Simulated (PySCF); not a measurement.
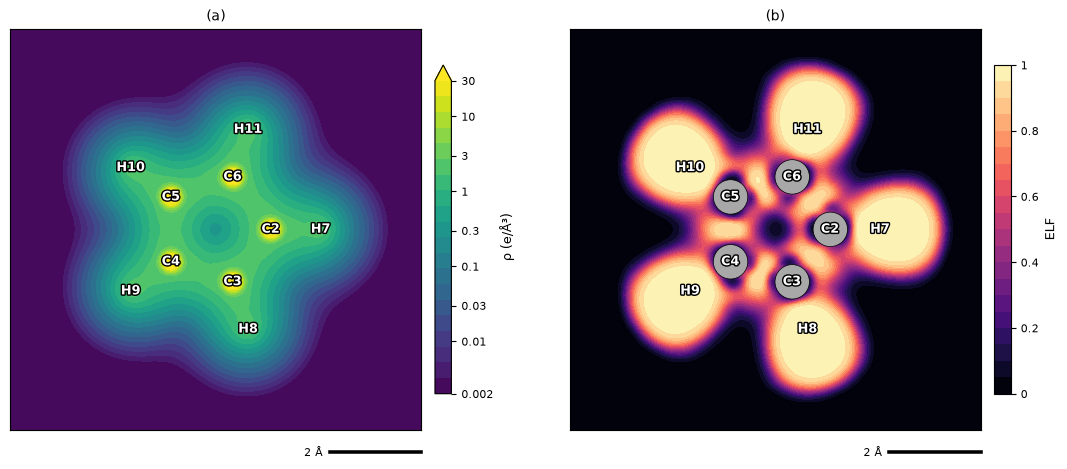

The picture shows: C10H10La (charge +1). (a) electron density; (b) electron localisation function on the plane of atoms C2, C3 and C4. Grey discs cover the atomic cores in the ELF map.

Core potentials replace the inner electrons of La.

These are results of RKS PBE0, La lcecp-1-SVP with ECP46, C def2-SVP, H def2-SVP; non-relativistic Hamiltonian with scalar-relativistic core potentials where named; density fitting (PySCF), not measurements.

Input

```
mol = gto.M(atom='''
La     0.00000    -0.00000     0.00000
C      0.00000     1.20666     2.50845
C     -1.14760     0.37288     2.50845
C     -0.70926    -0.97621     2.50845
C      0.70926    -0.97621     2.50845
C      1.14760     0.37288     2.50845
H      0.00000     2.29711     2.57286
H     -2.18468     0.70985     2.57286
H     -1.35021    -1.85840     2.57286
H      1.35021    -1.85840     2.57286
H      2.18468     0.70985     2.57286
C     -0.00000    -1.20666    -2.50845
C     -1.14760    -0.37288    -2.50845
C     -0.70926     0.97621    -2.50845
C      0.70926     0.97621    -2.50845
C      1.14760    -0.37288    -2.50845
H     -0.00000    -2.29711    -2.57286
H     -2.18468    -0.70985    -2.57286
H     -1.35021     1.85840    -2.57286
H      1.35021     1.85840    -2.57286
H      2.18468    -0.70985    -2.57286''',
    basis={'La': 'lcecp-1-SVP', 'C': 'def2-SVP', 'H': 'def2-SVP'},
    ecp={'La': 'lcecp-1-SVP'},
    charge=1, spin=0)
mf = dft.RKS(mol, xc='PBE0')
mf.grids.atom_grid = (75, 302)  # f atoms: at least (60, 302), unpruned
mf = mf.density_fit()  # La AutoAux, C def2-universal-JKFIT, H def2-universal-JKFIT
mf.conv_tol = 1e-09; mf.max_cycle = 55
mf.kernel(dm0)
```

Command:

```sh
OMP_NUM_THREADS=4 python run.py
```

Interpret the plot.

Answer.
- The section cuts through C and H sites.
- C–C (1.42 Å): the density is about 2 e/Å³ at the midpoint; the ELF peaks at about 0.95 between the atoms: a covalent bond.
- C–H (1.09 Å): ρ is about 2 e/Å³ halfway; the ELF climbs to about 1 towards the hydrogen, as it does in any bond to H (a covalent bond by its length).

Time and hardware: the PySCF run behind this (21 atoms in its input) took 21 s on 4 threads of Intel Xeon 6975P-C (Granite Rapids). The host was shared with other jobs, which can slow a run.
